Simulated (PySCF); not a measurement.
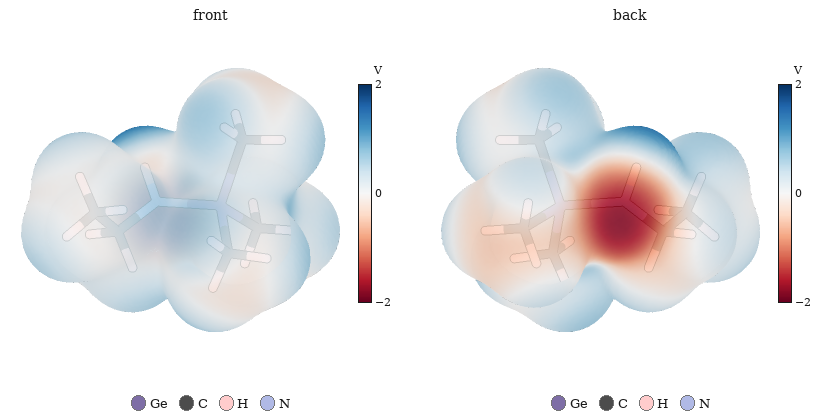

*C5H15GeN (SMILES CC[NH][Ge]([CH3])([CH3])[CH3]). The electrostatic potential painted on the density surface at 0.002 e/bohr³, seen from the front and from behind; red is negative and blue positive.*

Geometry: GFN2-xTB.

Theory: PySCF, PBE0/pcSseg-1, SCF density, in a tetrahydrofuran solvent model, non-relativistic.

| atom | x (Å) | y (Å) | z (Å) |
| --- | --- | --- | --- |
| Ge | 0.4171 | 0.7769 | -0.1300 |
| C | 0.5905 | 0.5079 | 1.8359 |
| H | -0.3737 | 0.3334 | 2.3035 |
| H | 1.0306 | 1.3920 | 2.2870 |
| H | 1.2356 | -0.3375 | 2.0555 |
| C | 2.1940 | 1.2490 | -0.8866 |
| H | 2.1275 | 1.3804 | -1.9622 |
| H | 2.9139 | 0.4607 | -0.6889 |
| H | 2.5687 | 2.1712 | -0.4525 |
| C | -0.9021 | 2.2061 | -0.5627 |
| H | -1.0350 | 2.2873 | -1.6378 |
| H | -0.5541 | 3.1652 | -0.1930 |
| H | -1.8694 | 1.9993 | -0.1142 |
| N | -0.0998 | -0.7753 | -0.9786 |
| C | -0.2659 | -2.0558 | -0.3261 |
| C | -1.6373 | -2.2468 | 0.3205 |
| H | -0.8195 | -0.6457 | -1.6764 |
| H | -0.1044 | -2.8520 | -1.0642 |
| H | 0.5116 | -2.1450 | 0.4350 |
| H | -1.8090 | -1.4705 | 1.0637 |
| H | -1.6985 | -3.2186 | 0.8044 |
| H | -2.4208 | -2.1821 | -0.4322 |

> Where is the surface potential most negative and most positive?

The most negative region (about −1.7 V) lies over N14, the most positive (about +1.3 V) over H17. N14 is the likeliest acceptor of a hydrogen bond.

Run time: the PBE0/pcSseg-1 NMR shielding run behind this (22 atoms in its input) needed 59 s of wall time on one thread of Intel Xeon Platinum 8375C, with a peak memory of 1.2 GiB. The host was shared with other jobs, which can slow a run.
